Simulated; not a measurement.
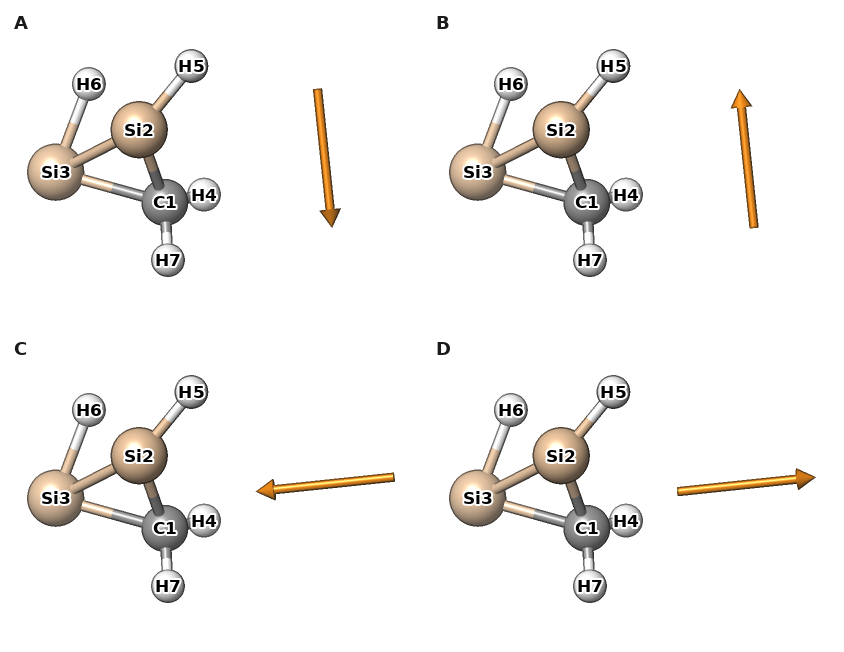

The same molecule four times, each with an arrow. The computed structure is the end point of a PBE-D4/def2-SVP optimisation. No frequency run is at hand to confirm it as a minimum. Properties computed with RKS PBE-D4/def2-SVP.

Which arrow points along the dipole moment, from the negative to the positive end?

Answer. D. The dipole moment is 0.96 D; it points from the side of Si3 to the side of H5 (the outermost atoms at the two ends).

Run time: the run behind this (7 atoms in its input) took 8.5 s (wall time) on 2 threads of Intel Xeon 6975P-C. The host was shared, so the time is rough. The program was a development build.
